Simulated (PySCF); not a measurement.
## Electronic structure of C6H11OPS (SMILES CC(=O)P1CCSCC1) in real space

Input

```
{"job": {"kind": "uv", "xc": "B3LYP", "basis": "def2-SVPD", "ip": true}, "charge": 0, "multiplicity": 1}
C      2.977573    -0.394838    -0.246516
C      1.936754     0.693703    -0.302413
O      2.088495     1.708828    -0.938497
P      0.404860     0.453685     0.741852
C     -0.141708    -1.239427     0.184205
C     -1.605970    -1.470331     0.542767
S     -2.760195    -0.441728    -0.407553
C     -2.215527     1.207851     0.123850
C     -0.766011     1.518880    -0.221663
H      2.636039    -1.255055    -0.845348
H      3.128504    -0.750953     0.783885
H      3.921250    -0.020897    -0.665855
H     -0.006670    -1.367807    -0.902224
H      0.488992    -1.982387     0.700722
H     -1.778062    -1.313845     1.621369
H     -1.900526    -2.506345     0.313818
H     -2.893339     1.903450    -0.394954
H     -2.403503     1.320000     1.205156
H     -0.588501     1.399415    -1.301890
H     -0.525535     2.563055     0.035346
```

Run with:

```sh
OMP_NUM_THREADS=1 python probes_run.py task.json out
```

Geometry: PBE0-D3(BJ)/def2-SVP.

Level of theory: B3LYP/def2-SVPD, SCF density, gas phase (PySCF).

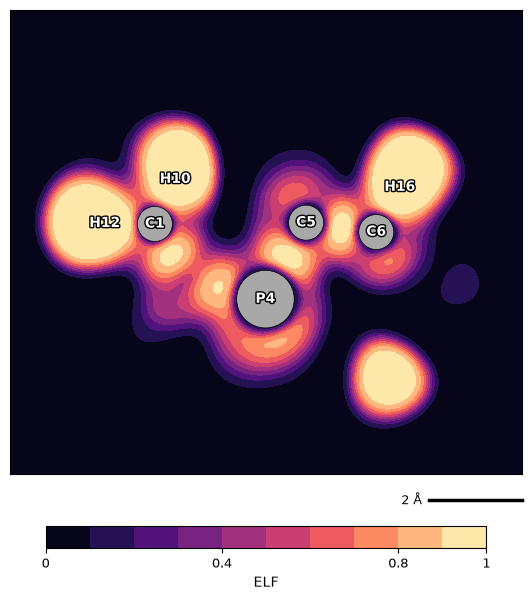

Figure 1. Electron localisation function on the plane of atoms P4, C5 and C6. Grey discs cover the atomic cores.

Q: What does the map show?

A: The section cuts through C, P and H sites. C–C (1.53 Å): the ELF peaks at about 0.95 between the atoms: localised, covalent bonding. C–P (1.86 Å): the ELF peaks at about 0.95 between the atoms; a shared electron pair. C–H (1.10 Å): the ELF climbs to about 1 towards the hydrogen, as it does in any bond to H: a covalent bond by its length.

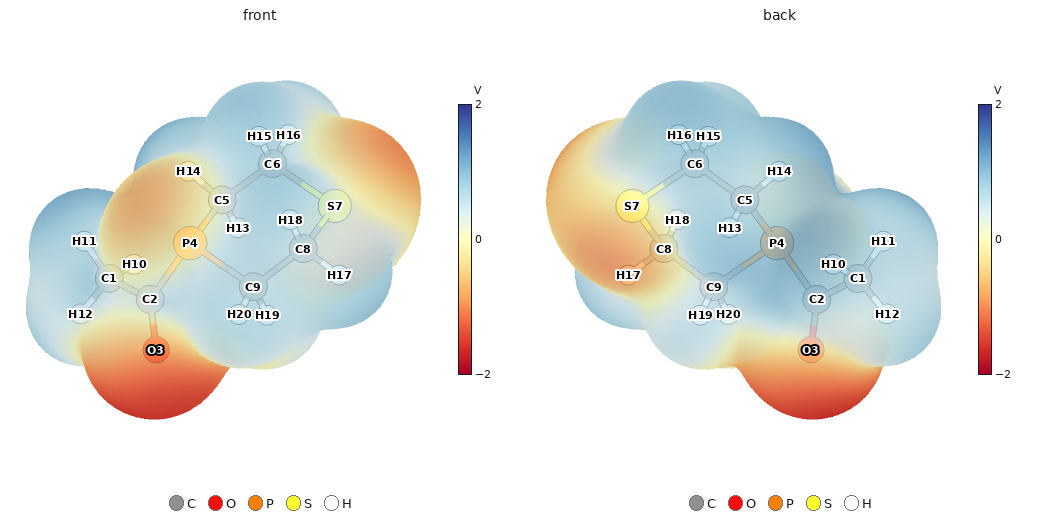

Figure 2. The electrostatic potential painted on the density surface at 0.002 e/bohr³, seen from the front and from behind; red is negative and blue positive.

Q: Which sites attract a positive test charge, and which a negative one?

A: A positive charge is drawn to the negative regions and a negative charge to the positive ones. The most negative region (about −1.6 V) lies over O3, the most positive (about +1.2 V) over H10. O3 is a likely acceptor of a hydrogen bond.

Cost: the TDDFT B3LYP/def2-SVPD run behind this (20 atoms in its input) took 12 min of wall time on one thread of Arm Neoverse V2, with a peak memory of 1.1 GiB. The host was shared with other jobs, which can slow a run.
